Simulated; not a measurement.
# C2H8AlN: what the fields show

```xyz
12

C    -0.1104    1.2929   -0.5056
N    -0.0321   -0.0681   -0.0331
C     0.7980   -0.1945    1.1402
Al   -0.8619   -1.4300   -0.8064
H    -0.7441    1.3587   -1.3932
H    -0.5307    1.9622    0.2587
H     0.8816    1.6862   -0.7700
H     0.8392   -1.2336    1.4752
H     0.4154    0.4130    1.9729
H     1.8276    0.1373    0.9441
H    -1.7359   -1.1164   -2.0898
H    -0.6699   -2.8629   -0.1589
```

Geometry: PBE0-D4/def2-TZVP.

Level of theory: RKS PBE0-D4/def2-TZVPP.

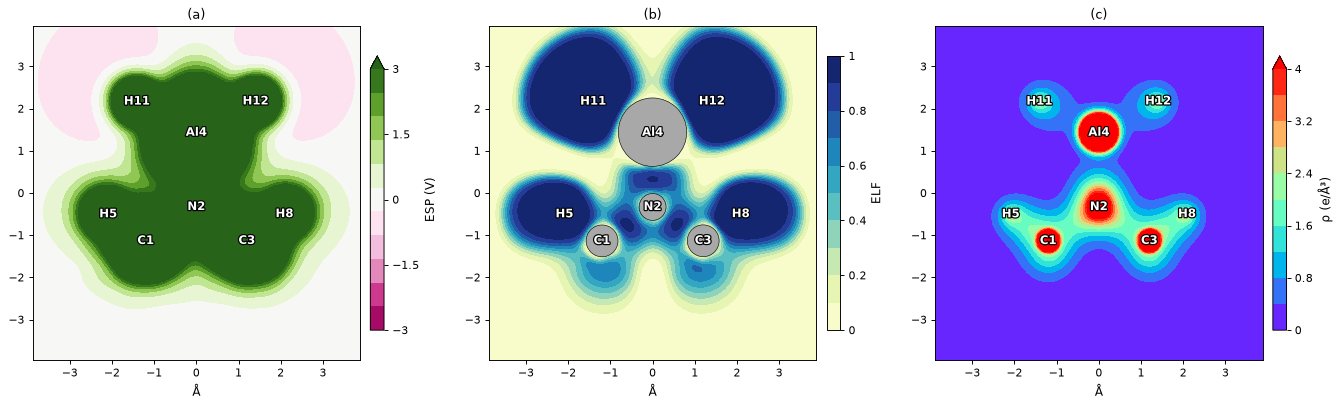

Figure 1. (a) molecular electrostatic potential; (b) electron localisation function; (c) total electron density on the plane of atoms N2, C1 and H5. Grey discs cover the atomic cores in the ELF map.

Question: What do the fields say about this system?

Answer:
- The section cuts through C, N, Al and H sites.
- C–N (1.44 Å): the density is about 2 e/Å³ at the midpoint; the ELF peaks at about 0.90 between the atoms; a shared electron pair.
- Al–N (1.77 Å): ρ is about 0.86 e/Å³ halfway; the ELF peaks at about 0.90 in the valence shell of N, 0.7 Å from its nucleus, and is about 0.65 at the midpoint.
- C–H (1.09 Å): ρ is about 2 e/Å³ halfway; the ELF climbs to about 1 towards the hydrogen, as it does in any bond to H: a covalent bond by its length.
- Al–H (1.58 Å): ρ is about 0.56 e/Å³ halfway; the ELF climbs to about 1 towards the hydrogen.
- In this plane, outside the dense part of the molecule, the potential is most negative (−0.5 V) near H11 and H12.

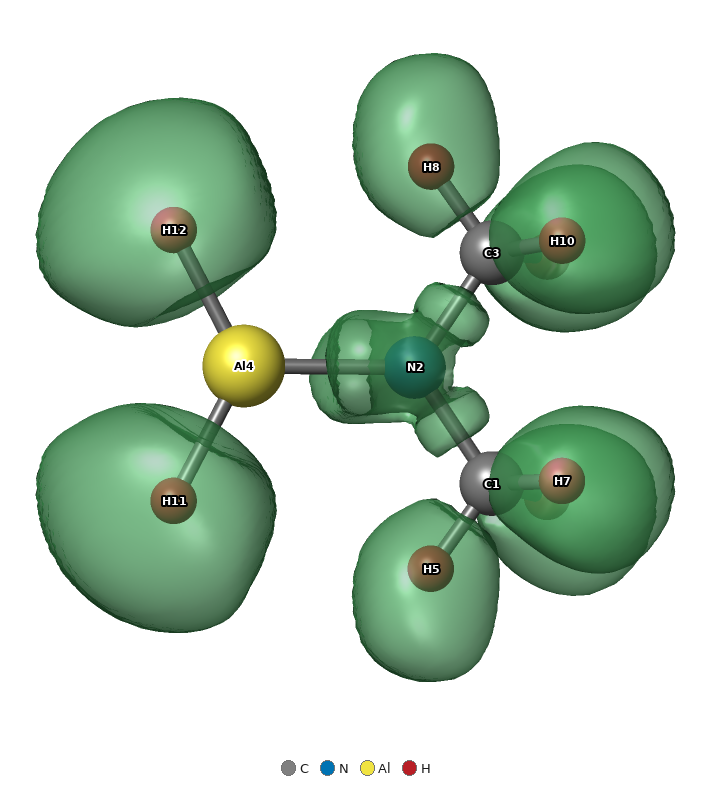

Figure 2. Isosurface of the ELF at 0.75 (green), seen across its widest extent. Only the valence region is drawn (cores and ρ < 0.01 e/Å³ removed).

Question: Identify the bonds, lone pairs and shells in this picture.

Answer: At this value the surface marks out eight regions around hydrogen nuclei and one region on N in which the atom's valence shell and bonds are merged.

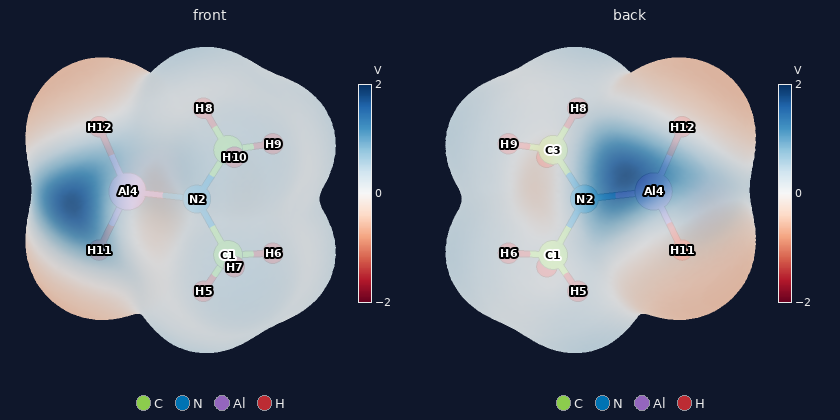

Figure 3. The molecular electrostatic potential painted on the density surface at 0.001 e/bohr³, seen from the front and from behind; red is negative and blue positive.

Question: Describe the electrostatic potential map.

Answer: The most negative region (about −0.5 V, or −12 kcal/mol for a unit charge) lies over H11 and H12, the most positive (about +1.7 V, or +39 kcal/mol for a unit charge) over Al4.

Run time: the PBE0-D4/def2-TZVPP single point behind this (12 atoms in its input) needed 6 s on 2 threads (processor not recorded). Launch command: `dft run in.yaml --threads 2 --pin off --events-out ev --progress --plain --max-ram 32768MiB --backend cpu`. The program was a development build.
